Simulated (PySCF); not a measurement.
# Run report: C₄H₁₀GeS, NMR shielding calculation

System: C₄H₁₀GeS, SMILES C[S][GeH2][CH]1CC1.
Method: GIAO PBE0/pcSseg-1 NMR shielding, non-relativistic, gas phase (PySCF 2.14.0).

The geometry comes from this level: GFN2-xTB. Figures and captions count atoms from 1; the log counts them from 0 in places.

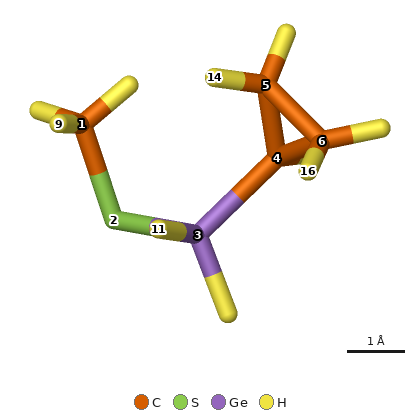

Fig. 1: The structure as given in the input (stick view, seen at a tilt; atoms are numbered from 1 in the order of the input). Sticks mark near contacts.

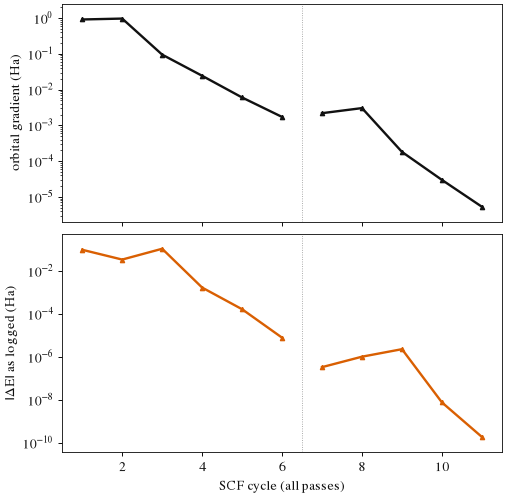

Fig. 2: Convergence of the self-consistent field: orbital gradient and size of the energy change against the SCF cycle. The dotted line marks the change from a coarse to the final integration grid. The first 6 cycles use a coarse grid, the final grid takes over at cycle 7, and the field converges after 11 cycles in all.

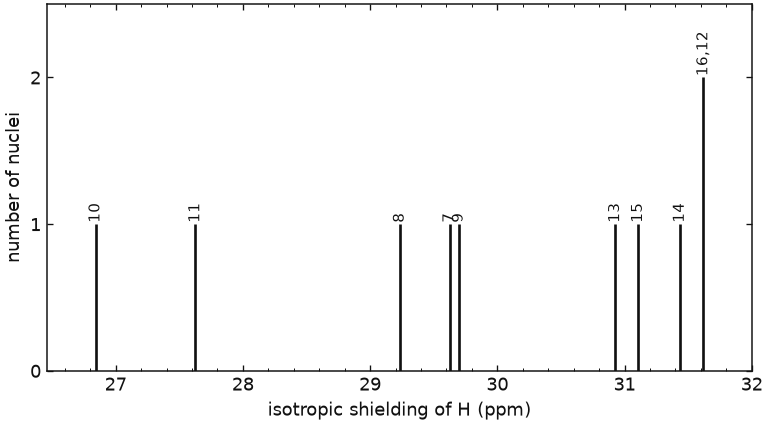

Fig. 3: Isotropic shieldings of the hydrogen nuclei in this fixed geometry, labelled by atom number; shielding grows to the right, so chemical shift grows to the left. The least shielded is H10 (26.8 ppm), the most shielded H12 (31.6 ppm).

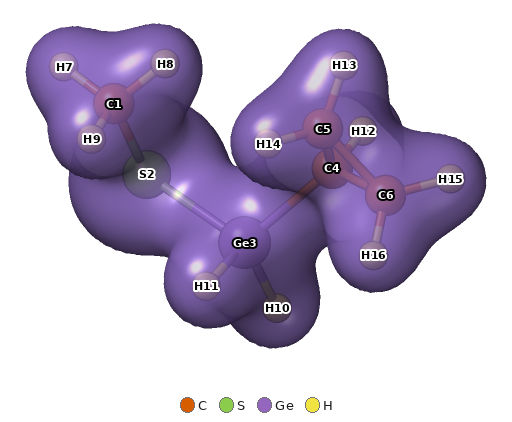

Fig. 4: Isosurface of the electron density at 0.2 e/Å³ (purple), seen at a tilt. At this value the surface is in one piece. On the grid the lowest density along these lines, outside the cores, is 1.6 e/Å³ (C–C, 1.49 Å), 1.2 e/Å³ (C–S, 1.83 Å), 0.85 e/Å³ (C–Ge, 1.97 Å) and 0.7 e/Å³ (Ge–S, 2.21 Å).

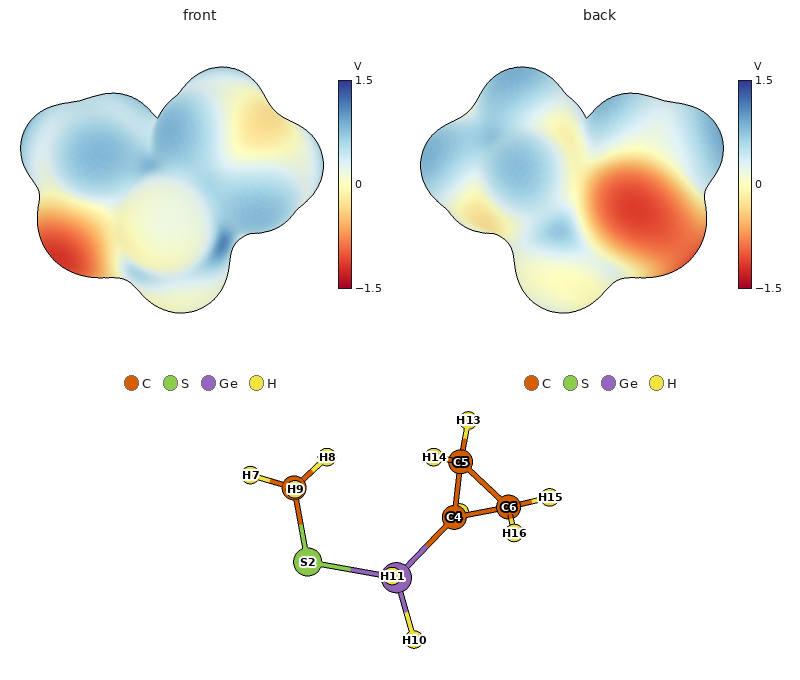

Fig. 5: The molecular electrostatic potential painted on the density surface at 0.002 e/bohr³, seen face on and from behind; red is negative and blue positive. The bare structure is drawn below in the same view. Its dipole moment is 2.19 D.

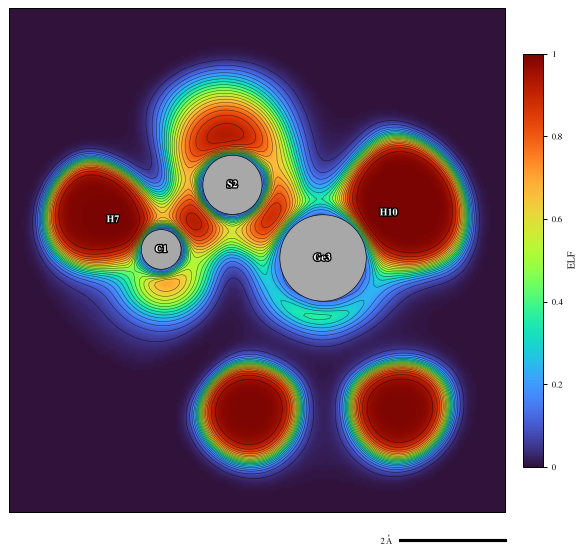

Fig. 6: ELF on the plane of atoms C1, S2 and Ge3. Grey discs, where drawn, cover atomic cores. Atoms in the plane: C, S, Ge and H. C–S (1.83 Å): the ELF peaks at about 0.90 between the atoms (localised, shared-pair bonding). Ge–S (2.21 Å): the ELF peaks at about 0.90 in the valence shell of S, 0.9 Å from its nucleus, and is about 0.80 at the midpoint. C–H (1.08 Å): the ELF climbs to about 1 towards the hydrogen, as it does in any bond to H (a covalent bond by its length). Ge–H (1.51 Å): the ELF climbs to about 1 towards the hydrogen.

These pictures come from the run below.

### Input file
```
{"job": {"kind": "nmr", "xc": "PBE0", "basis": "pcSseg-1"}, "charge": 0, "multiplicity": 1}
C      1.684905    -1.734857    -0.809275
S      1.668622    -0.250252    -1.874933
Ge     0.723038     1.170056    -0.466707
C     -1.051125     0.564515     0.127388
C     -1.159813    -0.322670     1.334538
C     -1.623504     1.091140     1.410766
H      2.157090    -2.520394    -1.388851
H      0.669173    -2.022013    -0.554133
H      2.265748    -1.537861     0.087322
H      0.684697     2.502134    -1.169917
H      1.598871     1.315040     0.765560
H     -1.761900     0.373662    -0.668511
H     -1.897003    -1.112362     1.329897
H     -0.251006    -0.580241     1.862852
H     -2.684853     1.286036     1.451564
H     -1.030539     1.787011     1.987219
```

The first line tells a small driver script what to run in PySCF; the rest is the geometry in Å.

Run as:
```bash
OMP_NUM_THREADS=1 python <driver script> task.json out
```

### What the program printed
```
coarse grid: 59176 points
cycle   1  E = -2632.6968935733  dE = -9.609e-02  |g| = 9.117e-01  |ddm| = 3.623e+00
cycle   2  E = -2632.6632246044  dE =  3.367e-02  |g| = 9.656e-01  |ddm| = 1.102e+00
cycle   3  E = -2632.7704851095  dE = -1.073e-01  |g| = 9.479e-02  |ddm| = 7.063e-01
cycle   4  E = -2632.7721571812  dE = -1.672e-03  |g| = 2.429e-02  |ddm| = 1.184e-01
cycle   5  E = -2632.7723209383  dE = -1.638e-04  |g| = 6.006e-03  |ddm| = 3.244e-02
cycle   6  E = -2632.7723287042  dE = -7.766e-06  |g| = 1.716e-03  |ddm| = 6.340e-03
final grid: 123336 points
cycle   7  E = -2632.7723374035  dE =  3.301e-07  |g| = 2.187e-03  |ddm| = 5.036e-03
cycle   8  E = -2632.7723363915  dE =  1.012e-06  |g| = 3.035e-03  |ddm| = 5.502e-03
cycle   9  E = -2632.7723386570  dE = -2.265e-06  |g| = 1.808e-04  |ddm| = 3.093e-03
cycle  10  E = -2632.7723386645  dE = -7.512e-09  |g| = 2.979e-05  |ddm| = 2.018e-04
cycle  11  E = -2632.7723386647  dE = -1.855e-10  |g| = 5.286e-06  |ddm| = 2.902e-05
converged SCF energy = -2632.7723386647

GIAO shielding tensors (ppm)
atom      isotropic    diamagn.    paramagn.     s11        s22        s33       span
  0 C      171.222     251.098     -79.876    161.031    164.209    188.427     27.396
  1 S      682.688    1057.278    -374.590    585.218    646.524    816.324    231.106
  2 Ge    1369.592    2755.746   -1386.154   1217.377   1380.471   1510.927    293.550
  3 C      186.536     252.078     -65.541    154.307    175.915    229.386     75.079
  4 C      182.179     249.955     -67.776    151.617    177.678    217.243     65.626
  5 C      186.494     255.463     -68.969    157.533    179.013    222.937     65.404
  6 H       29.624      28.686       0.938     23.580     26.501     38.791     15.211
  7 H       29.234      32.421      -3.187     22.546     29.379     35.776     13.230
  8 H       29.697      30.827      -1.130     24.942     27.243     36.906     11.964
  9 H       26.841      28.875      -2.033     19.431     21.998     39.095     19.663
 10 H       27.626      29.941      -2.314     20.537     23.902     38.439     17.902
 11 H       31.631      32.203      -0.572     24.224     28.241     42.428     18.204
 12 H       30.926      30.462       0.465     25.393     25.963     41.422     16.029
 13 H       31.435      31.893      -0.458     25.519     29.419     39.366     13.847
 14 H       31.106      30.383       0.723     24.783     26.362     42.173     17.390
 15 H       31.608      31.751      -0.144     24.680     29.537     40.606     15.927
```

### Key numbers

| quantity | value |
| --- | --- |
| outcome | converged |
| total energy | −2632.772339 hartree |
| HOMO | −6.64 eV |
| LUMO | 0.50 eV |
| dipole moment | 2.19 D |
| isotropic shielding, C | 171.2 to 186.5 ppm |
| isotropic shielding, S | 682.7 ppm |
| isotropic shielding, Ge | 1369.6 ppm |
| isotropic shielding, H | 26.8 to 31.6 ppm |
| hardware | 1 CPU thread, shared host |
| wall time | 35 s |
| peak memory | 0.82 GiB |

### Notes

Spin–orbit coupling is left out, which matters for the heavy atoms.

Hardware used: one thread of Arm Neoverse V1. The machine was shared with other jobs.
